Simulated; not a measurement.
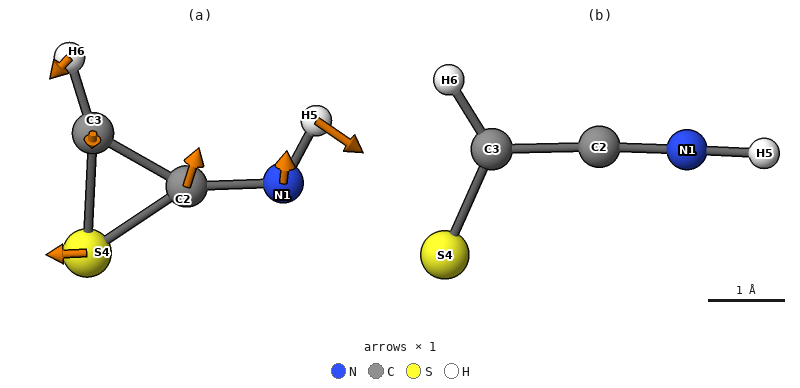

The structure of C2H2NS (charge +1) before (left) and after (right) a relaxation, at one scale. The orange arrows give the displacements, at their true length.

The picture is a ball-and-stick view, seen at a tilt.



All numbers below come from RKS PBE-D4/def2-SVP.

Input file:
```yaml
crystal:
  periodic: [false, false, false]
  atoms:
    - {symbol: N, position_ang: [-0.730673, 0.491211, -0.159153]}
    - {symbol: C, position_ang: [0.315484, -0.206941, 0.083248]}
    - {symbol: C, position_ang: [1.287042, -0.581181, 1.080603]}
    - {symbol: S, position_ang: [1.444281, -1.265694, -0.515774]}
    - {symbol: H, position_ang: [-1.137265, 1.058162, 0.579593]}
    - {symbol: H, position_ang: [1.365198, -0.569786, 2.137656]}
basis:
  gaussian: {orbitals: def2-SVP}
total_charge: 1
hamiltonian: {xc: pbe, dispersion: d4}
relax: {f_tol: 0.03, max_steps: 250}
```

Command:
```bash
dft run in.yaml --threads 2 --pin off --events-out ev --progress --plain --max-ram 4352MiB
```

Q: Summarise the run.

A: Over 9 accepted moves (10 points after the start) the energy falls by 49.2 kcal/mol. The largest force component goes from 5 to 0.025 eV/Å. The line search rejected the trial step at point 7 of the run, counted from 0. H5 moves most after the best rigid fit: 0.77 Å. By element the largest moves are H 0.77 Å, C 0.59 Å, S 0.56 Å, N 0.49 Å. Among the contacts that change: C2–S4 1.660 → 2.599 Å, N1–C2 1.281 → 1.164 Å, C3–S4 1.744 → 1.633 Å, C3–H6 1.060 → 1.112 Å. Bonds break: C2–S4 (1.66 → 2.60 Å). Bond angles that change, for instance: C2–N1–H5 119.6° → 179.1°, C2–C3–S4 61.9° → 116.0°, N1–C2–C3 145.4° → 176.6°.

The run behind this (6 atoms in its input) took 13 s of wall time on 2 threads of Arm Neoverse V1. The host was shared, so the time is rough. The program was a development build.
